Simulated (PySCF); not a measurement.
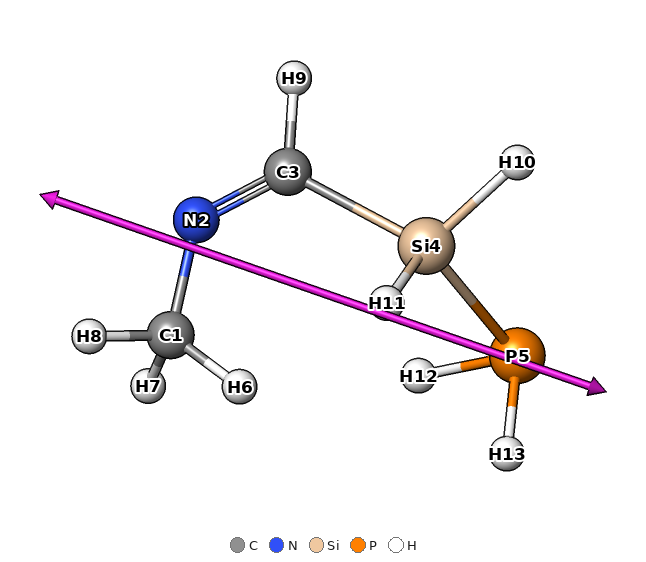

The double arrow shows the direction of the transition dipole to excited singlet state 4 (its length means nothing). Geometry: a frame of a GFN2-xTB molecular-dynamics simulation, not a minimum. Level of theory: TDDFT PBE0/def2-SVPD, vertical, gas phase, core orbitals frozen in the response (PySCF 2.14.0).

Where does the transition lie, and how strong is it?

5.81 eV (213 nm), oscillator strength 0.034, mainly HOMO → LUMO+2 (weight 0.94); transition dipole 1.24 D.

The TDDFT PBE0/def2-SVPD run behind this (13 atoms in its input) took 39 s of wall time on one thread (processor not recorded).
